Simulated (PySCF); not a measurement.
Input

```
{"job": {"kind": "sp", "xc": "BP86", "basis": "ma-def2-SVP", "d3": "d3bj", "grid": 2}, "charge": 1, "multiplicity": 2}
Au    -0.041810     0.120016    -0.131886
C     -0.073165     0.196919     1.821096
O     -0.088975     0.234336     2.954637
O     -0.060441     0.129196    -2.120477
H      0.318256    -0.669991    -2.582890
```

Run with:

```sh
OMP_NUM_THREADS=1 python redox_run.py task.json out
```

Geometry: BP86-D3(BJ)/def2-SVP; core potentials replace the inner electrons of Au.

The calculation used DFT single point, gas phase, functional BP86 (PySCF).

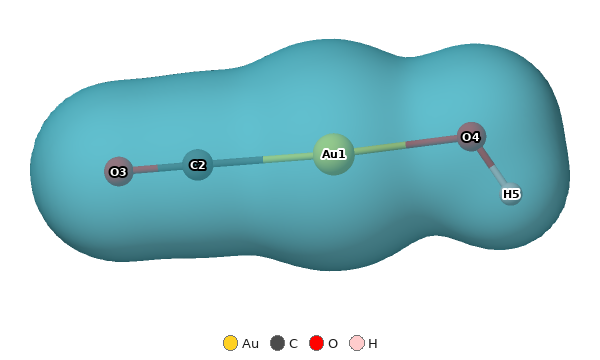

CHAuO₂ (charge +1, doublet). Isosurface of the electron density at 0.05 e/Å³ (cyan), seen across its widest extent.

**Which contacts does the surface bridge?**

At this value the surface is in one piece. It bridges the sampled C–O (1.13 Å), C–Au (1.95 Å), Au–O (1.99 Å) and O–H (1.00 Å) contacts, where the density stays above the isovalue. On the grid the lowest density along these lines, outside the cores, is 3.4 e/Å³ (C–O, 1.13 Å), 1 e/Å³ (C–Au, 1.95 Å), 0.83 e/Å³ (Au–O, 1.99 Å) and 2.1 e/Å³ (O–H, 1.00 Å).

Cost: the PySCF run behind this (5 atoms in its input, one SCF iteration) took 43 s of wall time on one thread of Arm Neoverse V2, with a peak memory of 0.38 GiB. The host was shared with other jobs, which can slow a run.
